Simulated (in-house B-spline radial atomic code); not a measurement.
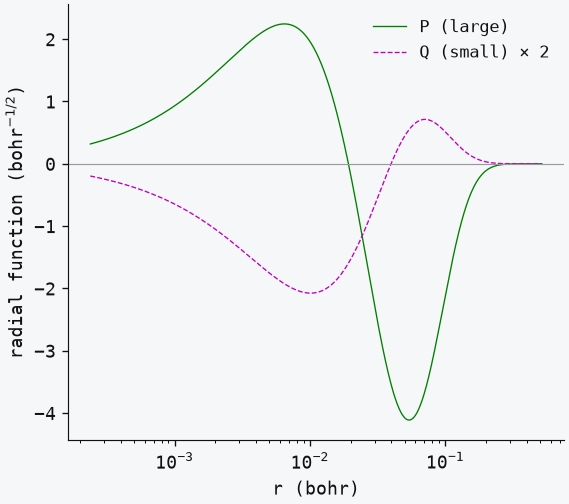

The polonium ion Po⁷⁹⁺ in the configuration [He] 2s2 3s1. The calculation used an in-house B-spline radial code at this level: Dirac-Hartree-Fock, average of configuration, Fermi nucleus, basis-set limit.

The plot shows the large and small radial components of one occupied spinor.

Which spinor (n, l, j) is it?

Answer. It is 2s1/2. The spinor has κ = −1: the large component has l = 0 and 1 radial node (r = 0.0192 bohr), the small one has l = 1. The small component carries 2.6 % of the norm; ⟨r⟩ = 0.0622 bohr and the eigenvalue is −25.85 keV. The nodes of P give n − l − 1 and its extent picks the shell; Q has as many nodes as P for κ < 0 and one more for κ > 0.

Time and hardware: the calculation behind this took 0.09 s on one thread (processor not recorded).
